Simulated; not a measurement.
# Fe/AlN/Fe, plane by plane

A film of AlN between Fe on both sides, with empty space beyond the electrodes. The picture shows the structure after relaxing the atoms with PBE.

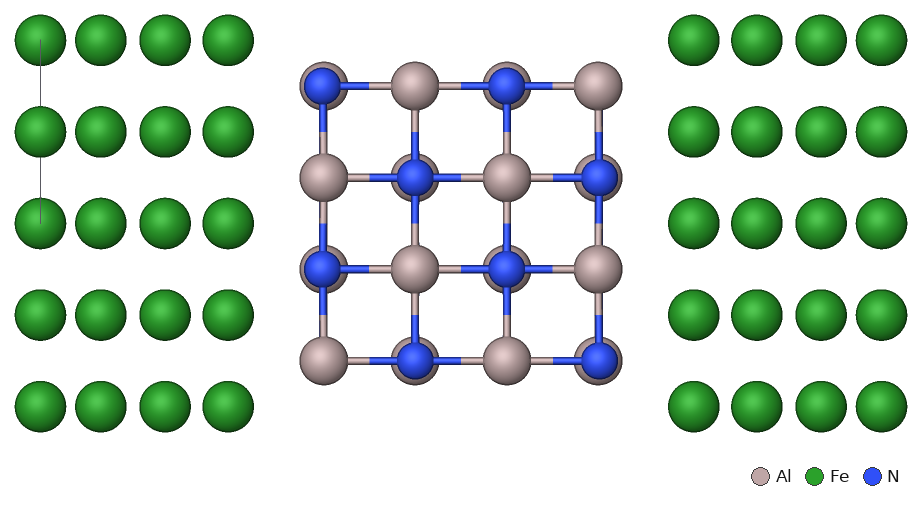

AlN has the rock-salt structure here. Left to right the picture shows four planes of Fe, four planes that hold Al and N, and four planes of Fe. From its first to its last plane the AlN film measures 6.12 Å. On both sides the electrode's nearest plane stands 2.11 Å away. To share one net in the plane, the materials are stretched (+) or compressed (−) along the interface: Fe by +1.7 %.

| plane | atoms | distance to the next (Å) |
| --- | --- | --- |
| 1 | 2 Fe | 1.34 |
| 2 | 2 Fe | 1.43 |
| 3 | 2 Fe | 1.40 |
| 4 | 2 Fe | 2.11 |
| 5 | 2 N and 2 Al | 2.04 |
| 6 | 2 N and 2 Al | 2.04 |
| 7 | 2 N and 2 Al | 2.04 |
| 8 | 2 N and 2 Al | 2.11 |
| 9 | 2 Fe | 1.40 |
| 10 | 2 Fe | 1.43 |
| 11 | 2 Fe | 1.34 |
| 12 | 2 Fe |  |

Run time: 19 s on 1 × NVIDIA GB200 (shared by up to 2 runs) with 8 threads of Arm Neoverse V2, shared host (relaxation of atoms, PBE, spin-polarised, AlFe2N, 32 atoms, k-mesh 6×6×1, cutoff 420 eV).
